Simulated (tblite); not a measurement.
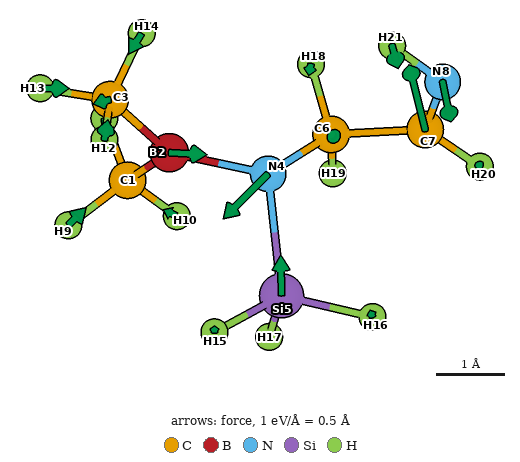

Starting geometry of C4H13BN2Si with the computed forces as green arrows. Style: ball-and-stick. Shown at a tilt.

The calculation used tblite, GFN2-xTB geometry optimisation, gas phase. 

Q: Is this structure relaxed? If not, where do the atoms go?

A: It isn't relaxed: the largest force vector, on a C atom, is 3.30 eV/Å. The final displacements have little in common with the starting forces (cosine between the two patterns 0.16). The atom that moves furthest after the best rigid fit is an H atom (2.93 Å). By element the largest moves are H 2.93 Å, C 1.67 Å, N 1.09 Å, Si 0.73 Å, B 0.21 Å. Some distances before and after: B–N 1.539 → 1.415 Å, N–Si 1.819 → 1.752 Å, C–N 1.293 → 1.251 Å, C–H 1.122 → 1.090 Å. Among the angles between lasting bonds that change: B–N–Si 108.7° → 123.8°, B–N–C 111.6° → 119.1°, C–N–H 120.9° → 113.9°. Among other motions, groups turn about B–C by about 100°, B–C by about 60°, C–C by about 60°. Over 214 geometry steps the energy falls by 30.7 kcal/mol.

The GFN2-xTB geometry optimisation behind this (21 atoms in its input) took 1.6 s on one thread of Arm Neoverse V2, with a peak memory of 0.18 GiB. The host was shared with other jobs, which can slow a run.
